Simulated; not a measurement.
# Bands of ScCl₃ monolayer along high-symmetry lines

ScCl₃ monolayer; a = 6.371 Å in the plane. These bands were taken from a PBE calculation by the program (a plane-wave cutoff of 420 eV and 12 × 12 × 1 k-points). Zero is the top of the valence band.

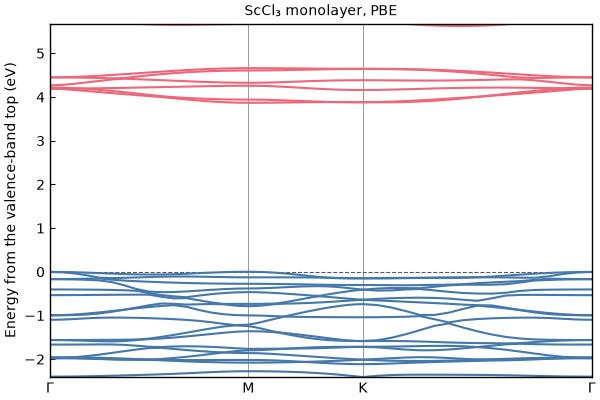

**Where on the path is the highest filled state?** At M.

**Where does the lowest empty state lie?** At M.

**Is the gap on this path direct, and how large is it?** Direct, 3.87 eV.

Gaps from PBE tend to fall short of measured ones, often by a third or more.

Cost of the run (SCF, bands and DOS, PBE-D3(BJ), ScCl3, 8 atoms, k-mesh 12×12×1, cutoff 420 eV): 26 s of wall time on 2 threads of Intel Xeon 6975P-C (Granite Rapids), shared host.
